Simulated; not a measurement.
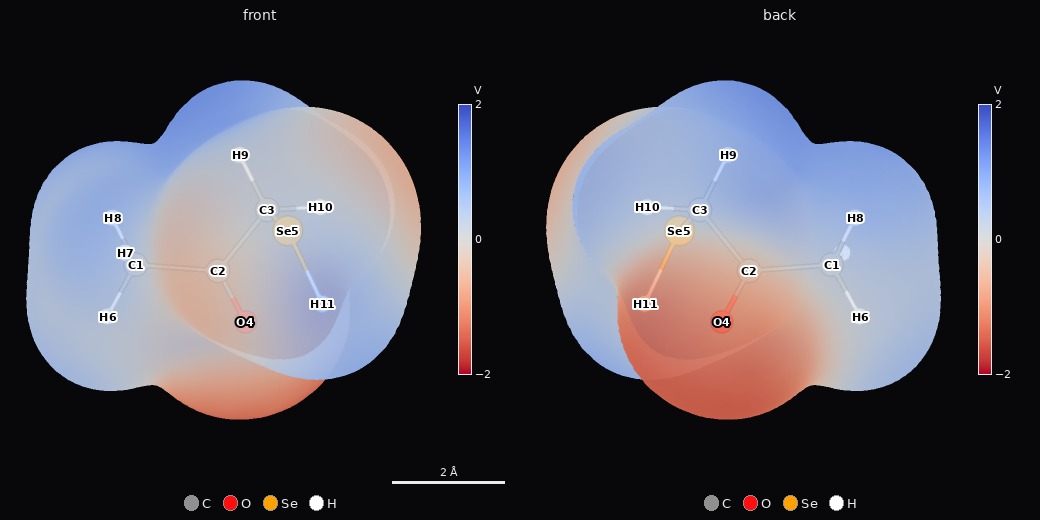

Figure. C$_{3}$H$_{6}$OSe (SMILES CC(=O)C[SeH]). The electrostatic potential painted on the density surface at 0.001 e/bohr³, seen from the front and from behind; red is negative and blue positive.

Geometry: PBE-D3(BJ)/def2-SVP.

All numbers below come from isolated molecule in a Gaussian basis; Kohn-Sham density functional theory, functional PBE0.

```xyz
11

C     1.0181    2.3157   -0.1460
C     0.8605    1.0325   -0.9383
C    -0.2156    0.0626   -0.4647
O     1.5420    0.7680   -1.9164
Se   -1.9830    0.6428   -1.1528
H     1.6886    3.0095   -0.6842
H     0.0333    2.7917    0.0336
H     1.4568    2.0832    0.8481
H    -0.3376    0.0627    0.6366
H     0.0022   -0.9570   -0.8310
H    -1.5483    0.5656   -2.5718
```

**Which sites attract a positive test charge, and which a negative one?**

A positive charge is drawn to the negative regions and a negative charge to the positive ones. The most negative region (about −1.5 V) lies over O4, the most positive (about +1.2 V) over H9. O4 is a likely acceptor of a hydrogen bond.

**What dipole moment does the calculation give?**

Its dipole moment is 2.39 D.

Time and hardware: the run behind this (11 atoms in its input) needed 7.5 s of wall time on 2 threads of Intel Xeon at 2.7 GHz. Launch command: `dft run input.yaml --threads 2 --pin off --max-ram 4350MiB --events-out events.jsonl --progress --plain --runs-dir runs`. The host was shared, so the time is rough. The program was a development build.
